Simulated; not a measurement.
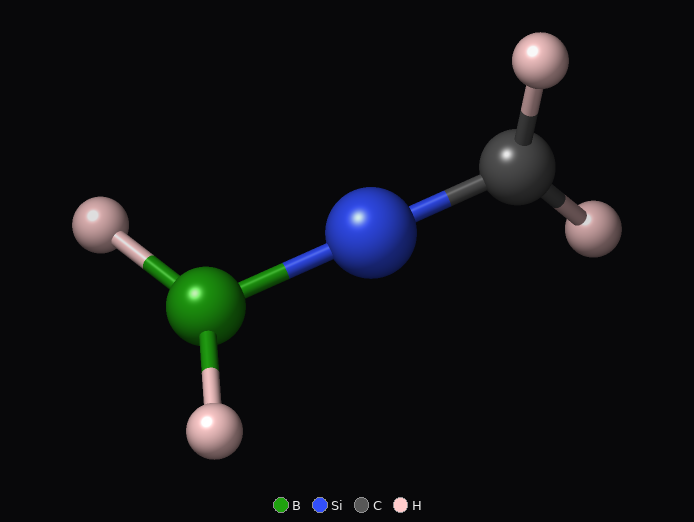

Starting geometry of the run.

Input:

```yaml
crystal:
  periodic: [false, false, false]
  atoms:
    - {symbol: B, position_ang: [-1.022118, 0.344773, -0.680635]}
    - {symbol: Si, position_ang: [0.048545, -0.018478, 0.033560]}
    - {symbol: C, position_ang: [0.999890, -0.337381, 0.665984]}
    - {symbol: H, position_ang: [-1.835107, -0.539995, -0.642918]}
    - {symbol: H, position_ang: [-0.834530, 1.442607, -1.136194]}
    - {symbol: H, position_ang: [1.727795, -0.848790, 0.066031]}
    - {symbol: H, position_ang: [0.915526, -0.042737, 1.694172]}
basis:
  gaussian: {orbitals: def2-SVP}
magnetization: {spin_polarized: true, initial_magnetization: 1}
hamiltonian: {xc: pbe, dispersion: d4}
relax: {f_tol: 0.03, max_steps: 250}
```

Command:

```sh
dft run in.yaml --threads 2 --pin off --events-out ev --progress --plain --max-ram 4352MiB
```

Result (its end):

```
mean field -9641.92449203 eV, -354.3341895508 hartree, gradient 1.9e-5 eV, S^2 0.755841; 2 other end points of the search recorded, 0 dependent functions left out
the calculation of the forces begins
reference -9641.92452534 eV, -354.3341907751 hartree; 15, 14 occupied and 51, 52 virtual orbitals, 740 factors
Total energy: -9642.03666225 eV, -354.3383117307 hartree
Atom 0 at    -1.469475     0.496335    -0.978968 Å, force     0.000844    -0.000740     0.000742 eV/Å
Atom 1 at     0.068170    -0.024146     0.046114 Å, force    -0.000083     0.000720    -0.000404 eV/Å
Atom 2 at     1.439595    -0.486073     0.959001 Å, force     0.001391    -0.000734     0.000888 eV/Å
Atom 3 at    -2.394357    -0.284843    -1.050866 Å, force    -0.000235     0.000679    -0.000423 eV/Å
Atom 4 at    -1.453049     1.585197    -1.512773 Å, force    -0.000716    -0.000254    -0.000198 eV/Å
Atom 5 at     2.286310    -1.024752     0.502123 Å, force    -0.001159     0.000723     0.000822 eV/Å
Atom 6 at     1.522807    -0.261719     2.035369 Å, force    -0.000041    -0.000395    -0.001427 eV/Å
Dipole moment:     0.128777    -0.043821     0.085973 e Å
```

Run time: the run behind this (7 atoms in its input) took 27 s (wall time) on 2 threads of Arm Neoverse N1. The host was shared with other jobs. The program was a development build.
